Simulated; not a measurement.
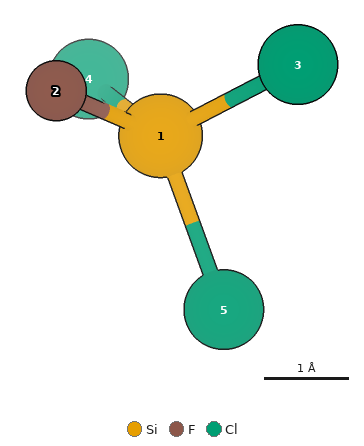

Figure 1. The input geometry (ball-and-stick view, seen at a tilt; atoms are numbered from 1 in the order of the input).

Molecular dynamics, with input and output: SiCl$_{3}$F (part 1 of 3)

System: SiCl$_{3}$F.
Method: RKS PBE0-D4/STO-3G.

It belongs to a series of runs on one base structure; here: dynamics from the last frame of an earlier run. Figures and captions count atoms from 1; the log counts them from 0 in places.

The input
```yaml
crystal:
  periodic: [false, false, false]
  atoms:
    - { symbol: Si, position_ang: [-0.09286, 0.11925, -0.146782] }
    - { symbol: F, position_ang: [0.16777, 0.352258, 1.525003] }
    - { symbol: Cl, position_ang: [2.02008, -0.266972, -0.633603] }
    - { symbol: Cl, position_ang: [-1.248214, 1.830744, -0.442561] }
    - { symbol: Cl, position_ang: [-0.786204, -1.847029, -0.900448] }
basis:
  gaussian: { orbitals: STO-3G }
hamiltonian:
  xc: pbe0
  dispersion: d4
md:
  timestep: 2.0
  n_steps: 166
  ensemble: nvt_nose_hoover
  temperature: 1000.0
  initial_velocities: maxwell_boltzmann
  seed: 604688
  nose_hoover: { tau: 20.0, chain_length: 3 }
```

Command:
```bash
dft run input.yaml --threads 1 --pin off --max-ram 2048MiB --backend cpu --events-out ev --progress --plain --runs-dir out
```

What the program printed
```
Engine: dft, x86_64-unknown-linux-gnu
Functional definition: PBE0
  parameter a = 0.25
  parameter kappa = 0.804
  parameter beta = 0.06672455060314922
  exchange = (1 - a)*pbe_x(kappa = kappa, mu = beta*pi^2/3) + a*exact_x
  correlation = pbe_c(beta = beta)
518 factors; integrals over basis functions are off by at most 6.5e-6 eV
mean field evaluation 1: about -47603.5509 eV, gradient 3.8e1 eV
mean field evaluation 2: about -47599.6419 eV, gradient 5.5e1 eV
mean field evaluation 4: about -47610.0586 eV, gradient 2.4e0 eV
mean field evaluation 8: about -47610.0958 eV, gradient 5.1e-2 eV
mean field -47610.09584199 eV, -1749.6387509110 hartree, gradient 1.5e-5 eV, S^2 0.000000; 0 other end points of the search recorded, 0 dependent functions left out
the calculation of the forces begins
reference -47610.09585512 eV, -1749.6387513937 hartree; 37, 37 occupied and 4, 4 virtual orbitals, 518 factors
md step     0: t =     0.00 fs  T =  1000.0 K  F+E_penalty+E_count = -47610.26932654 eV  E_kin = 0.387780 eV  conserved = -47609.88154655 eV  (22 SCF iters)
these checks for a lower state are left out or cut short: starts, cluster_reference, orbital_swaps, neighbouring_geometries, increment
518 factors; integrals over basis functions are off by at most 6.6e-6 eV
mean field evaluation 16: about -47610.0428 eV, gradient 5.6e-3 eV
mean field -47610.05406802 eV, -1749.6372157459 hartree, gradient 7.0e-6 eV, S^2 0.000000; 0 other end points of the search recorded, 0 dependent functions left out
the calculation of the forces begins
reference -47610.05408118 eV, -1749.6372162295 hartree; 37, 37 occupied and 4, 4 virtual orbitals, 518 factors
md step     1: t =     2.00 fs  T =   892.9 K  F+E_penalty+E_count = -47610.22755296 eV  E_kin = 0.346233 eV  conserved = -47609.88141278 eV  (24 SCF iters)
[... from here on the SCF iterations and repeated set-up lines of each step are left out, up to the last step ...]
md step     2: t =     4.00 fs  T =   860.2 K  F+E_penalty+E_count = -47610.21465891 eV  E_kin = 0.333549 eV  conserved = -47609.88196013 eV  (22 SCF iters)
md step     3: t =     6.00 fs  T =   881.2 K  F+E_penalty+E_count = -47610.22222951 eV  E_kin = 0.341729 eV  conserved = -47609.88303644 eV  (22 SCF iters)
md step     4: t =     8.00 fs  T =   916.4 K  F+E_penalty+E_count = -47610.23433512 eV  E_kin = 0.355359 eV  conserved = -47609.88413696 eV  (22 SCF iters)
md step     5: t =    10.00 fs  T =   927.1 K  F+E_penalty+E_count = -47610.23539911 eV  E_kin = 0.359499 eV  conserved = -47609.88450108 eV  (22 SCF iters)
md step     6: t =    12.00 fs  T =   904.0 K  F+E_penalty+E_count = -47610.22139202 eV  E_kin = 0.350542 eV  conserved = -47609.88361720 eV  (22 SCF iters)
md step     7: t =    14.00 fs  T =   882.8 K  F+E_penalty+E_count = -47610.20651418 eV  E_kin = 0.342316 eV  conserved = -47609.88199676 eV  (22 SCF iters)
md step     8: t =    16.00 fs  T =   922.4 K  F+E_penalty+E_count = -47610.21477489 eV  E_kin = 0.357704 eV  conserved = -47609.88118750 eV  (22 SCF iters)
md step     9: t =    18.00 fs  T =  1051.5 K  F+E_penalty+E_count = -47610.25773081 eV  E_kin = 0.407761 eV  conserved = -47609.88222587 eV  (21 SCF iters)
md step    10: t =    20.00 fs  T =  1232.2 K  F+E_penalty+E_count = -47610.31990130 eV  E_kin = 0.477824 eV  conserved = -47609.88429019 eV  (22 SCF iters)
md step    11: t =    22.00 fs  T =  1385.1 K  F+E_penalty+E_count = -47610.37006700 eV  E_kin = 0.537101 eV  conserved = -47609.88563343 eV  (22 SCF iters)
md step    12: t =    24.00 fs  T =  1450.5 K  F+E_penalty+E_count = -47610.38657958 eV  E_kin = 0.562456 eV  conserved = -47609.88542780 eV  (25 SCF iters)
md step    13: t =    26.00 fs  T =  1426.7 K  F+E_penalty+E_count = -47610.37111964 eV  E_kin = 0.553255 eV  conserved = -47609.88412402 eV  (25 SCF iters)
md step    14: t =    28.00 fs  T =  1361.8 K  F+E_penalty+E_count = -47610.34365873 eV  E_kin = 0.528085 eV  conserved = -47609.88254378 eV  (24 SCF iters)
md step    15: t =    30.00 fs  T =  1321.3 K  F+E_penalty+E_count = -47610.32999802 eV  E_kin = 0.512367 eV  conserved = -47609.88122122 eV  (24 SCF iters)
md step    16: t =    32.00 fs  T =  1360.1 K  F+E_penalty+E_count = -47610.35219994 eV  E_kin = 0.527413 eV  conserved = -47609.88045583 eV  (24 SCF iters)
md step    17: t =    34.00 fs  T =  1503.0 K  F+E_penalty+E_count = -47610.42260624 eV  E_kin = 0.582841 eV  conserved = -47609.88055920 eV  (24 SCF iters)
md step    18: t =    36.00 fs  T =  1728.4 K  F+E_penalty+E_count = -47610.53864465 eV  E_kin = 0.670251 eV  conserved = -47609.88178076 eV  (24 SCF iters)
md step    19: t =    38.00 fs  T =  1961.4 K  F+E_penalty+E_count = -47610.67989995 eV  E_kin = 0.760576 eV  conserved = -47609.88393685 eV  (22 SCF iters)
md step    20: t =    40.00 fs  T =  2095.9 K  F+E_penalty+E_count = -47610.81310731 eV  E_kin = 0.812740 eV  conserved = -47609.88624114 eV  (24 SCF iters)
md step    21: t =    42.00 fs  T =  2052.5 K  F+E_penalty+E_count = -47610.90697078 eV  E_kin = 0.795908 eV  conserved = -47609.88769003 eV  (24 SCF iters)
md step    22: t =    44.00 fs  T =  1834.4 K  F+E_penalty+E_count = -47610.94887049 eV  E_kin = 0.711331 eV  conserved = -47609.88771770 eV  (23 SCF iters)
md step    23: t =    46.00 fs  T =  1527.5 K  F+E_penalty+E_count = -47610.95077332 eV  E_kin = 0.592333 eV  conserved = -47609.88662517 eV  (23 SCF iters)
md step    24: t =    48.00 fs  T =  1240.2 K  F+E_penalty+E_count = -47610.93938018 eV  E_kin = 0.480929 eV  conserved = -47609.88533590 eV  (21 SCF iters)
md step    25: t =    50.00 fs  T =  1042.5 K  F+E_penalty+E_count = -47610.93925692 eV  E_kin = 0.404258 eV  conserved = -47609.88468063 eV  (20 SCF iters)
md step    26: t =    52.00 fs  T =   949.3 K  F+E_penalty+E_count = -47610.96169694 eV  E_kin = 0.368111 eV  conserved = -47609.88488824 eV  (20 SCF iters)
md step    27: t =    54.00 fs  T =   937.2 K  F+E_penalty+E_count = -47611.00406072 eV  E_kin = 0.363414 eV  conserved = -47609.88564817 eV  (20 SCF iters)
md step    28: t =    56.00 fs  T =   967.9 K  F+E_penalty+E_count = -47611.05582337 eV  E_kin = 0.375350 eV  conserved = -47609.88652062 eV  (20 SCF iters)
md step    29: t =    58.00 fs  T =  1005.7 K  F+E_penalty+E_count = -47611.10533344 eV  E_kin = 0.389997 eV  conserved = -47609.88721560 eV  (21 SCF iters)
md step    30: t =    60.00 fs  T =  1025.4 K  F+E_penalty+E_count = -47611.14397277 eV  E_kin = 0.397649 eV  conserved = -47609.88762867 eV  (21 SCF iters)
md step    31: t =    62.00 fs  T =  1015.3 K  F+E_penalty+E_count = -47611.16758793 eV  E_kin = 0.393722 eV  conserved = -47609.88775264 eV  (25 SCF iters)
md step    32: t =    64.00 fs  T =   975.7 K  F+E_penalty+E_count = -47611.17639104 eV  E_kin = 0.378343 eV  conserved = -47609.88762938 eV  (24 SCF iters)
md step    33: t =    66.00 fs  T =   916.0 K  F+E_penalty+E_count = -47611.17409318 eV  E_kin = 0.355221 eV  conserved = -47609.88734137 eV  (24 SCF iters)
md step    34: t =    68.00 fs  T =   850.9 K  F+E_penalty+E_count = -47611.16644915 eV  E_kin = 0.329976 eV  conserved = -47609.88701310 eV  (25 SCF iters)
md step    35: t =    70.00 fs  T =   794.5 K  F+E_penalty+E_count = -47611.15929834 eV  E_kin = 0.308089 eV  conserved = -47609.88678689 eV  (24 SCF iters)
md step    36: t =    72.00 fs  T =   755.5 K  F+E_penalty+E_count = -47611.15654892 eV  E_kin = 0.292982 eV  conserved = -47609.88676499 eV  (25 SCF iters)
md step    37: t =    74.00 fs  T =   734.9 K  F+E_penalty+E_count = -47611.15892178 eV  E_kin = 0.284973 eV  conserved = -47609.88693039 eV  (21 SCF iters)
md step    38: t =    76.00 fs  T =   726.6 K  F+E_penalty+E_count = -47611.16431686 eV  E_kin = 0.281744 eV  conserved = -47609.88717138 eV  (20 SCF iters)
md step    39: t =    78.00 fs  T =   722.8 K  F+E_penalty+E_count = -47611.16972939 eV  E_kin = 0.280296 eV  conserved = -47609.88729453 eV  (21 SCF iters)
md step    40: t =    80.00 fs  T =   720.4 K  F+E_penalty+E_count = -47611.17387595 eV  E_kin = 0.279355 eV  conserved = -47609.88720609 eV  (20 SCF iters)
md step    41: t =    82.00 fs  T =   723.5 K  F+E_penalty+E_count = -47611.17850433 eV  E_kin = 0.280541 eV  conserved = -47609.88698216 eV  (20 SCF iters)
md step    42: t =    84.00 fs  T =   740.3 K  F+E_penalty+E_count = -47611.18713258 eV  E_kin = 0.287085 eV  conserved = -47609.88685814 eV  (20 SCF iters)
md step    43: t =    86.00 fs  T =   775.2 K  F+E_penalty+E_count = -47611.20165158 eV  E_kin = 0.300626 eV  conserved = -47609.88702526 eV  (20 SCF iters)
md step    44: t =    88.00 fs  T =   821.4 K  F+E_penalty+E_count = -47611.21946511 eV  E_kin = 0.318503 eV  conserved = -47609.88748817 eV  (20 SCF iters)
md step    45: t =    90.00 fs  T =   860.9 K  F+E_penalty+E_count = -47611.23355662 eV  E_kin = 0.333825 eV  conserved = -47609.88802928 eV  (20 SCF iters)
md step    46: t =    92.00 fs  T =   872.9 K  F+E_penalty+E_count = -47611.23570450 eV  E_kin = 0.338511 eV  conserved = -47609.88838081 eV  (20 SCF iters)
md step    47: t =    94.00 fs  T =   844.1 K  F+E_penalty+E_count = -47611.22058825 eV  E_kin = 0.327323 eV  conserved = -47609.88836539 eV  (20 SCF iters)
md step    48: t =    96.00 fs  T =   775.3 K  F+E_penalty+E_count = -47611.18854626 eV  E_kin = 0.300636 eV  conserved = -47609.88795038 eV  (23 SCF iters)
md step    49: t =    98.00 fs  T =   683.1 K  F+E_penalty+E_count = -47611.14604735 eV  E_kin = 0.264895 eV  conserved = -47609.88724494 eV  (23 SCF iters)
md step    50: t =   100.00 fs  T =   595.3 K  F+E_penalty+E_count = -47611.10392676 eV  E_kin = 0.230831 eV  conserved = -47609.88647878 eV  (23 SCF iters)
md step    51: t =   102.00 fs  T =   541.5 K  F+E_penalty+E_count = -47611.07377854 eV  E_kin = 0.209997 eV  conserved = -47609.88597109 eV  (23 SCF iters)
md step    52: t =   104.00 fs  T =   542.8 K  F+E_penalty+E_count = -47611.06322920 eV  E_kin = 0.210481 eV  conserved = -47609.88599100 eV  (23 SCF iters)
md step    53: t =   106.00 fs  T =   601.3 K  F+E_penalty+E_count = -47611.07184438 eV  E_kin = 0.233169 eV  conserved = -47609.88659674 eV  (23 SCF iters)
md step    54: t =   108.00 fs  T =   697.1 K  F+E_penalty+E_count = -47611.08995792 eV  E_kin = 0.270334 eV  conserved = -47609.88752013 eV  (20 SCF iters)
md step    55: t =   110.00 fs  T =   794.2 K  F+E_penalty+E_count = -47611.10204259 eV  E_kin = 0.307994 eV  conserved = -47609.88824975 eV  (20 SCF iters)
md step    56: t =   112.00 fs  T =   856.0 K  F+E_penalty+E_count = -47611.09388144 eV  E_kin = 0.331936 eV  conserved = -47609.88829464 eV  (20 SCF iters)
md step    57: t =   114.00 fs  T =   863.8 K  F+E_penalty+E_count = -47611.06014679 eV  E_kin = 0.334964 eV  conserved = -47609.88750055 eV  (20 SCF iters)
md step    58: t =   116.00 fs  T =   827.9 K  F+E_penalty+E_count = -47611.00769729 eV  E_kin = 0.321027 eV  conserved = -47609.88622737 eV  (20 SCF iters)
md step    59: t =   118.00 fs  T =   780.6 K  F+E_penalty+E_count = -47610.95157106 eV  E_kin = 0.302713 eV  conserved = -47609.88513114 eV  (20 SCF iters)
md step    60: t =   120.00 fs  T =   756.3 K  F+E_penalty+E_count = -47610.90584816 eV  E_kin = 0.293263 eV  conserved = -47609.88468939 eV  (20 SCF iters)
md step    61: t =   122.00 fs  T =   770.9 K  F+E_penalty+E_count = -47610.87605755 eV  E_kin = 0.298955 eV  conserved = -47609.88485478 eV  (20 SCF iters)
md step    62: t =   124.00 fs  T =   818.0 K  F+E_penalty+E_count = -47610.85849609 eV  E_kin = 0.317218 eV  conserved = -47609.88523044 eV  (20 SCF iters)
md step    63: t =   126.00 fs  T =   877.4 K  F+E_penalty+E_count = -47610.84512487 eV  E_kin = 0.340230 eV  conserved = -47609.88547208 eV  (21 SCF iters)
md step    64: t =   128.00 fs  T =   928.1 K  F+E_penalty+E_count = -47610.82884670 eV  E_kin = 0.359902 eV  conserved = -47609.88545553 eV  (24 SCF iters)
md step    65: t =   130.00 fs  T =   957.5 K  F+E_penalty+E_count = -47610.80624782 eV  E_kin = 0.371317 eV  conserved = -47609.88517371 eV  (24 SCF iters)
md step    66: t =   132.00 fs  T =   965.4 K  F+E_penalty+E_count = -47610.77840006 eV  E_kin = 0.374370 eV  conserved = -47609.88465768 eV  (25 SCF iters)
md step    67: t =   134.00 fs  T =   964.4 K  F+E_penalty+E_count = -47610.75066007 eV  E_kin = 0.373985 eV  conserved = -47609.88399942 eV  (24 SCF iters)
md step    68: t =   136.00 fs  T =   976.1 K  F+E_penalty+E_count = -47610.73115788 eV  E_kin = 0.378526 eV  conserved = -47609.88340536 eV  (24 SCF iters)
md step    69: t =   138.00 fs  T =  1021.3 K  F+E_penalty+E_count = -47610.72740200 eV  E_kin = 0.396044 eV  conserved = -47609.88316876 eV  (25 SCF iters)
md step    70: t =   140.00 fs  T =  1107.1 K  F+E_penalty+E_count = -47610.74170853 eV  E_kin = 0.429327 eV  conserved = -47609.88349446 eV  (25 SCF iters)
md step    71: t =   142.00 fs  T =  1217.5 K  F+E_penalty+E_count = -47610.76781738 eV  E_kin = 0.472139 eV  conserved = -47609.88435403 eV  (21 SCF iters)
md step    72: t =   144.00 fs  T =  1313.9 K  F+E_penalty+E_count = -47610.79126798 eV  E_kin = 0.509498 eV  conserved = -47609.88540979 eV  (21 SCF iters)
md step    73: t =   146.00 fs  T =  1350.1 K  F+E_penalty+E_count = -47610.79483687 eV  E_kin = 0.523532 eV  conserved = -47609.88609323 eV  (22 SCF iters)
md step    74: t =   148.00 fs  T =  1297.8 K  F+E_penalty+E_count = -47610.76756508 eV  E_kin = 0.503244 eV  conserved = -47609.88588318 eV  (22 SCF iters)
md step    75: t =   150.00 fs  T =  1167.8 K  F+E_penalty+E_count = -47610.71279254 eV  E_kin = 0.452856 eV  conserved = -47609.88467234 eV  (22 SCF iters)
md step    76: t =   152.00 fs  T =  1011.7 K  F+E_penalty+E_count = -47610.64930782 eV  E_kin = 0.392303 eV  conserved = -47609.88300300 eV  (22 SCF iters)
md step    77: t =   154.00 fs  T =   896.7 K  F+E_penalty+E_count = -47610.60262932 eV  E_kin = 0.347735 eV  conserved = -47609.88179990 eV  (22 SCF iters)
md step    78: t =   156.00 fs  T =   870.9 K  F+E_penalty+E_count = -47610.59106837 eV  E_kin = 0.337728 eV  conserved = -47609.88166999 eV  (21 SCF iters)
md step    79: t =   158.00 fs  T =   940.6 K  F+E_penalty+E_count = -47610.61669248 eV  E_kin = 0.364754 eV  conserved = -47609.88249124 eV  (21 SCF iters)
md step    80: t =   160.00 fs  T =  1074.1 K  F+E_penalty+E_count = -47610.66685771 eV  E_kin = 0.416508 eV  conserved = -47609.88369876 eV  (21 SCF iters)
md step    81: t =   162.00 fs  T =  1220.9 K  F+E_penalty+E_count = -47610.72245428 eV  E_kin = 0.473444 eV  conserved = -47609.88480083 eV  (21 SCF iters)
md step    82: t =   164.00 fs  T =  1332.2 K  F+E_penalty+E_count = -47610.76579267 eV  E_kin = 0.516600 eV  conserved = -47609.88553262 eV  (21 SCF iters)
md step    83: t =   166.00 fs  T =  1374.7 K  F+E_penalty+E_count = -47610.78530657 eV  E_kin = 0.533072 eV  conserved = -47609.88576171 eV  (22 SCF iters)
md step    84: t =   168.00 fs  T =  1338.9 K  F+E_penalty+E_count = -47610.77785022 eV  E_kin = 0.519205 eV  conserved = -47609.88546371 eV  (24 SCF iters)
md step    85: t =   170.00 fs  T =  1241.1 K  F+E_penalty+E_count = -47610.74905681 eV  E_kin = 0.481262 eV  conserved = -47609.88473749 eV  (25 SCF iters)
md step    86: t =   172.00 fs  T =  1116.2 K  F+E_penalty+E_count = -47610.71131299 eV  E_kin = 0.432859 eV  conserved = -47609.88384326 eV  (25 SCF iters)
md step    87: t =   174.00 fs  T =  1004.4 K  F+E_penalty+E_count = -47610.67915332 eV  E_kin = 0.389483 eV  conserved = -47609.88317841 eV  (25 SCF iters)
md step    88: t =   176.00 fs  T =   933.8 K  F+E_penalty+E_count = -47610.66324444 eV  E_kin = 0.362107 eV  conserved = -47609.88306256 eV  (25 SCF iters)
md step    89: t =   178.00 fs  T =   909.7 K  F+E_penalty+E_count = -47610.66576945 eV  E_kin = 0.352775 eV  conserved = -47609.88354583 eV  (22 SCF iters)
md step    90: t =   180.00 fs  T =   914.3 K  F+E_penalty+E_count = -47610.67994561 eV  E_kin = 0.354535 eV  conserved = -47609.88435858 eV  (22 SCF iters)
md step    91: t =   182.00 fs  T =   918.6 K  F+E_penalty+E_count = -47610.69451778 eV  E_kin = 0.356216 eV  conserved = -47609.88501138 eV  (21 SCF iters)
md step    92: t =   184.00 fs  T =   901.9 K  F+E_penalty+E_count = -47610.70116311 eV  E_kin = 0.349749 eV  conserved = -47609.88510376 eV  (21 SCF iters)
md step    93: t =   186.00 fs  T =   865.4 K  F+E_penalty+E_count = -47610.70020354 eV  E_kin = 0.335582 eV  conserved = -47609.88461235 eV  (21 SCF iters)
md step    94: t =   188.00 fs  T =   831.3 K  F+E_penalty+E_count = -47610.70057343 eV  E_kin = 0.322347 eV  conserved = -47609.88388893 eV  (21 SCF iters)
md step    95: t =   190.00 fs  T =   827.7 K  F+E_penalty+E_count = -47610.71409929 eV  E_kin = 0.320947 eV  conserved = -47609.88342824 eV  (21 SCF iters)
```

Timing: the PBE0-D4/STO-3G dynamics run behind this (5 atoms in its input) needed 4.6 min of wall time on one thread of AMD EPYC 7R43 (Zen 3), with a peak memory of 0.12 GiB. The host was shared with other jobs. The program was a development build.
